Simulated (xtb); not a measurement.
## Si$_{2}$NH$_{6}$F: geometry relaxation (part 1 of 3)

Si$_{2}$NH$_{6}$F, computed with GFN2-xTB, ddCOSMO solvent ethylacetate (xtb 6.7.1).

The geometry was optimised with GFN2-xTB.

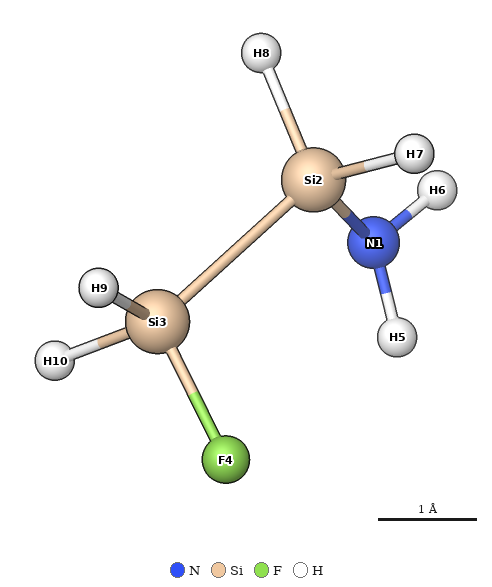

The input geometry (ball-and-stick view, seen at a tilt; atoms are numbered from 1 in the order of the input). Bond lengths as drawn: F–Si 1.62 Å, H–N 1.01 Å, H–Si 1.46 to 1.48 Å, N–Si 1.72 Å and Si–Si 2.30 Å.

### Input file (geo.gen)
```
10 C
 N Si F H
   1  1     -1.13253500      0.07237900     -1.32381400
   2  2     -0.57386300     -0.70157100      0.11206500
   3  2      1.37375800      0.35257000      0.72071600
   4  3      1.03629000      1.89668000      1.08076200
   5  4     -1.14980700      1.07907800     -1.36779200
   6  4     -1.93120300     -0.30106400     -1.81166000
   7  4     -1.57048100     -0.73008300      1.20377100
   8  4     -0.37370100     -2.09707800     -0.29401400
   9  4      1.97672000     -0.12823900      1.96173700
  10  4      2.42802100      0.50622900     -0.27897000
```

Machine: 1 thread of Arm Neoverse V1, 24 GiB of memory available, shared host.

Launched with:
```bash
xtb geo.gen --opt -c 0 --gfn 2 --cosmo ethylacetate > run.log
```

### Log
```
* xtb version 6.7.1
   ID    Z sym.   atoms
    1    7 N      1
    2   14 Si     2, 3
    3    9 F      4
    4    1 H      5-10

           -------------------------------------------------
          |                Calculation Setup                |
           -------------------------------------------------

          program call               : xtb geo.gen --opt -c 0 --gfn 2 --cosmo ethylacetate
          coordinate file            : geo.gen
          omp threads                :                     1

           -------------------------------------------------
          |                 G F N 2 - x T B                 |
           -------------------------------------------------

      * Hamiltonian:
        H0-scaling (s, p, d)           1.850000    2.230000    2.230000
        zeta-weighting                 0.500000
      * Dispersion:
        s8                             2.700000
        a1                             0.520000
        a2                             5.000000
        s9                             5.000000
      * Repulsion:
        kExp                           1.500000    1.000000
        rExp                           1.000000
      * Coulomb:
        alpha                          2.000000
        third order                    shell-resolved
        anisotropic                    true
        a3                             3.000000
        a5                             4.000000
        cn-shift                       1.200000
        cn-exp                         4.000000
        max-rad                        5.000000

      * Solvation model:               COSMO
        Solvent                        ethylacetate
        Parameter file                 internal GFN2-xTB/ALPB+COSMO
        Dielectric constant                6.0200E+00
        Reference state                gsolv [1 M gas/solution]
        Free energy shift                  0.0000E+00 Eh       0.0000E+00 kcal/mol
        Temperature                        2.9815E+02 K
        Density                            8.8300E-01 kg/L
        Solvent mass                       7.2106E+01 g/mol
        vdW Radii scaling                  1.0000E+00
        Surface tension                    1.0000E-05 Eh       1.5569E+01 dyn/cm
        Grid points                               230 per atom

          ...................................................
          :                      SETUP                      :
          :.................................................:
          :  # basis functions                  34          :
          :  # atomic orbitals                  32          :
          :  # shells                           16          :
          :  # electrons                        26          :
          :  max. iterations                   250          :
          :  Hamiltonian                  GFN2-xTB          :
          :  restarted?                      false          :
          :  GBSA solvation                   true          :
          :  PC potential                    false          :
          :  electronic temp.          300.0000000     K    :
          :  accuracy                    1.0000000          :
          :  -> integral cutoff          0.2500000E+02      :
          :  -> integral neglect         0.1000000E-07      :
          :  -> SCF convergence          0.1000000E-05 Eh   :
          :  -> wf. convergence          0.1000000E-03 e    :
          :  Broyden damping             0.4000000          :
          :  net charge                          0          :
          :  unpaired electrons                  0          :
          ...................................................

 iter      E             dE          RMSdq      gap      omega  full diag
   1    -14.3109316 -0.143109E+02  0.577E+00    4.71       0.0  T
   2    -14.3633976 -0.524660E-01  0.321E+00    4.40       1.0  T
   3    -14.3652078 -0.181023E-02  0.159E+00    4.48       1.0  T
   4    -14.3658533 -0.645511E-03  0.855E-01    4.48       1.0  T
   5    -14.3657497  0.103585E-03  0.405E-01    4.53       1.0  T
   6    -14.3661152 -0.365457E-03  0.181E-01    4.51       1.0  T
   7    -14.3662450 -0.129811E-03  0.101E-01    4.52       1.0  T
   8    -14.3661910  0.539931E-04  0.459E-02    4.52       1.0  T
   9    -14.3662069 -0.158790E-04  0.221E-02    4.52       1.4  T
  10    -14.3662162 -0.933063E-05  0.669E-03    4.52       4.7  T
  11    -14.3662099  0.634803E-05  0.411E-03    4.52       7.7  T
  12    -14.3662115 -0.161187E-05  0.235E-03    4.52      13.4  T
  13    -14.3662130 -0.151734E-05  0.448E-04    4.52      70.5  T
  14    -14.3662130 -0.454412E-08  0.224E-04    4.52     141.1  T
  15    -14.3662129  0.100278E-06  0.779E-05    4.52     406.1  T

   *** convergence criteria satisfied after 15 iterations ***

         #    Occupation            Energy/Eh            Energy/eV
      -------------------------------------------------------------
         1        2.0000           -0.8394696             -22.8431
       ...           ...                  ...                  ...
         7        2.0000           -0.5034520             -13.6996
         8        2.0000           -0.4925773             -13.4037
         9        2.0000           -0.4533002             -12.3349
        10        2.0000           -0.4229406             -11.5088
        11        2.0000           -0.4195457             -11.4164
        12        2.0000           -0.3835421             -10.4367
        13        2.0000           -0.3632253              -9.8839 (HOMO)
        14                         -0.1971653              -5.3651 (LUMO)
        15                         -0.1927366              -5.2446
        16                         -0.1610642              -4.3828
        17                         -0.1376381              -3.7453
        18                         -0.1215396              -3.3073
       ...                                ...                  ...
        32                          0.9450894              25.7172
      -------------------------------------------------------------
                  HL-Gap            0.1660599 Eh            4.5187 eV
             Fermi-level           -0.2801953 Eh           -7.6245 eV

 SCC (total)                   0 d,  0 h,  0 min,  0.071 sec
 SCC setup                      ...        0 min,  0.001 sec (  0.832%)
 Dispersion                     ...        0 min,  0.000 sec (  0.048%)
 classical contributions        ...        0 min,  0.000 sec (  0.011%)
 integral evaluation            ...        0 min,  0.001 sec (  1.023%)
 iterations                     ...        0 min,  0.063 sec ( 89.000%)
 molecular gradient             ...        0 min,  0.004 sec (  5.830%)
 printout                       ...        0 min,  0.002 sec (  3.231%)

         :::::::::::::::::::::::::::::::::::::::::::::::::::::
         ::                     SUMMARY                     ::
         :::::::::::::::::::::::::::::::::::::::::::::::::::::
         :: total energy             -14.257502410008 Eh    ::
         :: w/o Gsasa/hb/shift       -14.247972916062 Eh    ::
         :: gradient norm              0.010325969908 Eh/a0 ::
         :: HOMO-LUMO gap              4.518721179950 eV    ::
         ::.................................................::
         :: SCC energy               -14.366206251169 Eh    ::
         :: -> isotropic ES            0.047286320564 Eh    ::
         :: -> anisotropic ES          0.002446436113 Eh    ::
         :: -> anisotropic XC          0.003072037422 Eh    ::
         :: -> dispersion             -0.005761544901 Eh    ::
         :: -> Gsolv                  -0.014349795503 Eh    ::
         ::    -> Gelec               -0.004820301556 Eh    ::
         ::    -> Gsasa               -0.009529493947 Eh    ::
         ::    -> Ghb                  0.000000000000 Eh    ::
         ::    -> Gshift               0.000000000000 Eh    ::
         :: repulsion energy           0.108703841160 Eh    ::
         :: add. restraining           0.000000000000 Eh    ::
         :: total charge              -0.000000000000 e     ::
         :::::::::::::::::::::::::::::::::::::::::::::::::::::

      -----------------------------------------------------------
     |                   =====================                   |
     |                        A N C O P T                        |
     |                   =====================                   |
     |               Approximate Normal Coordinate               |
     |                Rational Function Optimizer                |
      -----------------------------------------------------------

          ...................................................
          :                      SETUP                      :
          :.................................................:
          :   optimization level            normal          :
          :   max. optcycles                   200          :
          :   ANC micro-cycles                  20          :
          :   degrees of freedom                24          :
          :.................................................:
          :   RF solver                   davidson          :
          :   write xtbopt.log                true          :
          :   linear?                        false          :
          :   energy convergence         0.5000000E-05 Eh   :
          :   grad. convergence          0.1000000E-02 Eh/α :
          :   maximum RF displ.          1.0000000          :
          :   Hlow (freq-cutoff)         0.1000000E-01      :
          :   Hmax (freq-cutoff)         5.0000000          :
          :   S6 in model hess.         20.0000000          :
          ...................................................

generating ANC from exact Hessian ...
Using Lindh-Hessian (1995)
 Shifting diagonal of input Hessian by    9.9926229488466901E-003
 Lowest  eigenvalues of input Hessian
    0.000000    0.000000    0.000000    0.000000    0.000000    0.000000
    0.010000    0.011256    0.011772    0.013959    0.016073    0.019628
    0.020655    0.030923    0.035427    0.035695    0.052230    0.064923
 Highest eigenvalues
    0.574749    0.606162    0.677874    1.377159    1.521102    1.557674

........................................................................
.............................. CYCLE    1 ..............................
........................................................................

 iter      E             dE          RMSdq      gap      omega  full diag
   1    -14.3662129 -0.143662E+02  0.245E-05    4.52       0.0  T
   2    -14.3662129  0.347621E-08  0.132E-05    4.52    2399.6  T
   3    -14.3662129 -0.809467E-08  0.878E-06    4.52    3600.1  T
     SCC iter.                  ...        0 min,  0.009 sec
     gradient                   ...        0 min,  0.004 sec
 * total energy  :   -14.2575024 Eh     change       -0.3464700E-07 Eh
   gradient norm :     0.0103257 Eh/α   predicted     0.0000000E+00 (-100.00%)
   displ. norm   :     0.0785951 α      lambda       -0.2471036E-03
   maximum displ.:     0.0436064 α      in ANC's #4, #2, #6, ...

........................................................................
.............................. CYCLE    2 ..............................
........................................................................

 iter      E             dE          RMSdq      gap      omega  full diag
   1    -14.3650496 -0.143650E+02  0.233E-01    4.51       0.0  T
   2    -14.3651387 -0.891405E-04  0.150E-01    4.51       1.0  T
   3    -14.3652390 -0.100262E-03  0.261E-02    4.52       1.2  T
   4    -14.3652367  0.226415E-05  0.158E-02    4.52       2.0  T
   5    -14.3652259  0.107986E-04  0.843E-03    4.52       3.8  T
   6    -14.3652207  0.520713E-05  0.277E-03    4.52      11.4  T
   7    -14.3652214 -0.668841E-06  0.109E-03    4.52      28.9  T
   8    -14.3652225 -0.110037E-05  0.596E-04    4.52      53.1  T
   9    -14.3652223  0.152912E-06  0.167E-04    4.52     189.7  T
  10    -14.3652223  0.188033E-07  0.892E-05    4.52     354.5  T
     SCC iter.                  ...        0 min,  0.036 sec
     gradient                   ...        0 min,  0.004 sec
 * total energy  :   -14.2576660 Eh     change       -0.1635821E-03 Eh
   gradient norm :     0.0066590 Eh/α   predicted    -0.1243161E-03 ( -24.00%)
   displ. norm   :     0.0626981 α      lambda       -0.1025535E-03
   maximum displ.:     0.0442756 α      in ANC's #2, #11, #7, ...

........................................................................
.............................. CYCLE    3 ..............................
........................................................................

 iter      E             dE          RMSdq      gap      omega  full diag
   1    -14.3638322 -0.143638E+02  0.132E-01    4.50       0.0  T
   2    -14.3639242 -0.920179E-04  0.792E-02    4.50       1.0  T
   3    -14.3639908 -0.666255E-04  0.236E-02    4.51       1.3  T
   4    -14.3639973 -0.647844E-05  0.901E-03    4.51       3.5  T
   5    -14.3639852  0.120416E-04  0.470E-03    4.51       6.7  T
   6    -14.3639822  0.300993E-05  0.240E-03    4.51      13.2  T
   7    -14.3639824 -0.154164E-06  0.152E-03    4.51      20.8  T
   8    -14.3639832 -0.854255E-06  0.385E-04    4.51      82.2  T
   9    -14.3639833 -0.959097E-07  0.124E-04    4.51     254.6  T
     SCC iter.                  ...        0 min,  0.032 sec
     gradient                   ...        0 min,  0.004 sec
 * total energy  :   -14.2577280 Eh     change       -0.6193099E-04 Eh
   gradient norm :     0.0031435 Eh/α   predicted    -0.5147862E-04 ( -16.88%)
   displ. norm   :     0.0326122 α      lambda       -0.2141928E-04
   maximum displ.:     0.0222061 α      in ANC's #2, #1, #5, ...

........................................................................
.............................. CYCLE    4 ..............................
........................................................................

 iter      E             dE          RMSdq      gap      omega  full diag
   1    -14.3636643 -0.143637E+02  0.485E-02    4.50       0.0  T
   2    -14.3637050 -0.407590E-04  0.305E-02    4.50       1.0  T
   3    -14.3637240 -0.189447E-04  0.127E-02    4.50       2.5  T
   4    -14.3637275 -0.350327E-05  0.543E-03    4.50       5.8  T
   5    -14.3637229  0.463035E-05  0.176E-03    4.50      17.9  T
   6    -14.3637218  0.110202E-05  0.103E-03    4.50      30.7  T
   7    -14.3637219 -0.973255E-07  0.447E-04    4.50      70.8  T
   8    -14.3637220 -0.190674E-06  0.195E-04    4.50     162.1  T
     SCC iter.                  ...        0 min,  0.028 sec
     gradient                   ...        0 min,  0.004 sec
 * total energy  :   -14.2577420 Eh     change       -0.1399958E-04 Eh
   gradient norm :     0.0013586 Eh/α   predicted    -0.1072171E-04 ( -23.41%)
   displ. norm   :     0.0378937 α      lambda       -0.8670006E-05
   maximum displ.:     0.0298256 α      in ANC's #1, #2, #7, ...

........................................................................
.............................. CYCLE    5 ..............................
........................................................................

 iter      E             dE          RMSdq      gap      omega  full diag
   1    -14.3635959 -0.143636E+02  0.444E-02    4.50       0.0  T
   2    -14.3636252 -0.293803E-04  0.287E-02    4.50       1.1  T
   3    -14.3636417 -0.164641E-04  0.126E-02    4.50       2.5  T
   4    -14.3636416  0.689881E-07  0.325E-03    4.50       9.7  T
   5    -14.3636363  0.529162E-05  0.157E-03    4.50      20.2  T
   6    -14.3636364 -0.641160E-07  0.907E-04    4.50      34.9  T
   7    -14.3636366 -0.150707E-06  0.489E-04    4.50      64.7  T
     SCC iter.                  ...        0 min,  0.026 sec
     gradient                   ...        0 min,  0.004 sec
 * total energy  :   -14.2577473 Eh     change       -0.5315091E-05 Eh
   gradient norm :     0.0009812 Eh/α   predicted    -0.4338296E-05 ( -18.38%)
   displ. norm   :     0.0160903 α      lambda       -0.2700422E-05
   maximum displ.:     0.0136830 α      in ANC's #1, #11, #2, ...

........................................................................
.............................. CYCLE    6 ..............................
........................................................................
```

Timing: the xtb run behind this (10 atoms in its input) needed 0.31 s of wall time on one thread of Arm Neoverse V1. The machine was shared, so the time is rough.
